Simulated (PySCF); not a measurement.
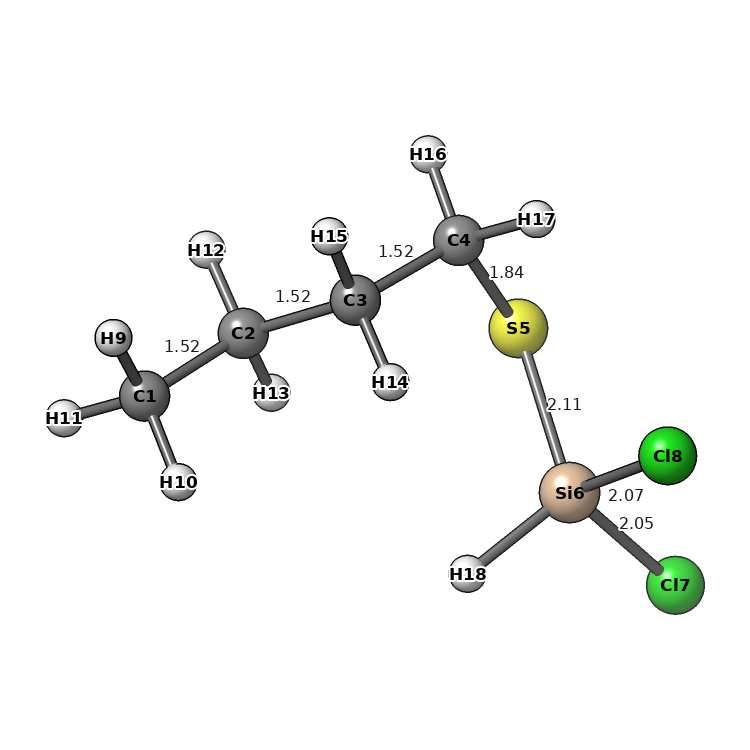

The numbers beside the sticks are distances in Å. Sticks don't show bond order. Computed geometry: PBE0-D3(BJ)/def2-SVP optimisation. No frequency run is at hand to confirm it as a minimum.

### Which of the marked bonds are single, double, triple or aromatic?

C1–C2 single; C2–C3 single; C3–C4 single; C4–S5 single; S5–Si6 single; Si6–Cl7 single; Si6–Cl8 single.

### Give the structure as SMILES.

CCCCS[SiH](Cl)Cl

Time and hardware: the PBE0-D3(BJ)/def2-SVP geometry optimisation behind this (18 atoms in its input) took 3.7 min of wall time on one thread (processor not recorded).
